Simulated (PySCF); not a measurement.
## Electronic structure of CH₇ClOSi₂ in real space

Input

```
{"job": {"kind": "nmr", "xc": "PBE0", "basis": "pcSseg-1"}, "charge": 0, "multiplicity": 1}
C     -1.847024     0.816697     0.213932
Si    -0.569366    -0.073149    -0.870188
Cl    -1.305944    -1.950529    -1.388197
O      0.813287    -0.203772    -0.336903
Si     2.231286    -0.401508     0.593826
H     -3.221149    -0.087875     0.854878
H     -2.356082     2.043186    -1.112925
H     -1.050863     1.440799     1.310628
H     -0.758020     0.886752    -2.045201
H      2.097381    -1.881354     0.683846
H      2.081401     0.181785     2.012819
H      3.280041     0.083162    -0.444701
```

Command:

```sh
OMP_NUM_THREADS=1 python probes_run.py task.json out
```

Geometry: GFN2-xTB, normal-mode sample at 1000 K; at this geometry the atoms fall into four loosely joined parts.

Method: PBE0/pcSseg-1, SCF density, gas phase, non-relativistic in PySCF.

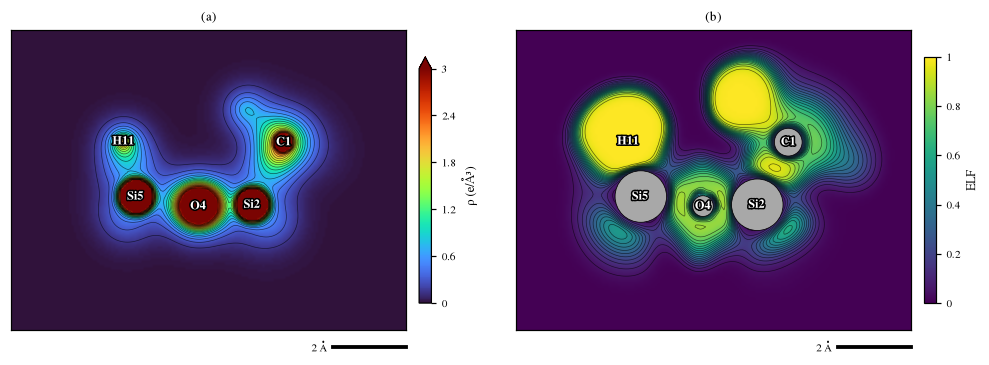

Figure 1. (a) electron density; (b) ELF on the plane of atoms O4, Si5 and H11. Grey discs cover the atomic cores in the ELF map.

> What does the map show?

- The plane passes through C, Si, O and H nuclei.
- Si–O (1.49 Å): ρ at the midpoint is about 1.5 e/Å³; the ELF peaks at about 0.85 between the atoms (a polar covalent bond).
- C–Si (1.90 Å): ρ at the midpoint is about 0.93 e/Å³; the ELF peaks at about 0.95 between the atoms; a shared electron pair.
- Si–O (1.71 Å): ρ is about 0.93 e/Å³ halfway; the ELF peaks at about 0.85 between the atoms, as expected for a shared but strongly polarised pair.
- The ELF also peaks beside O4, away from the bonds: lone-pair regions.

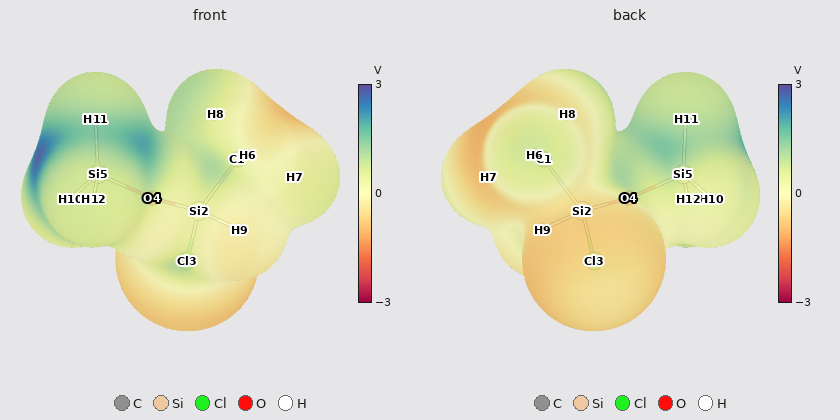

Figure 2. The molecular electrostatic potential painted on the density surface at 0.002 e/bohr³, seen from the front and from behind; red is negative and blue positive.

> Describe the electrostatic potential map.

The most negative region (about −1.0 V) lies over C1, the most positive (about +2.6 V) over Si5.

Time and hardware: the PBE0/pcSseg-1 NMR shielding run behind this (12 atoms in its input) took 25 s on one thread of Arm Neoverse V1, with a peak memory of 0.7 GiB. The host was shared, so the time is rough.
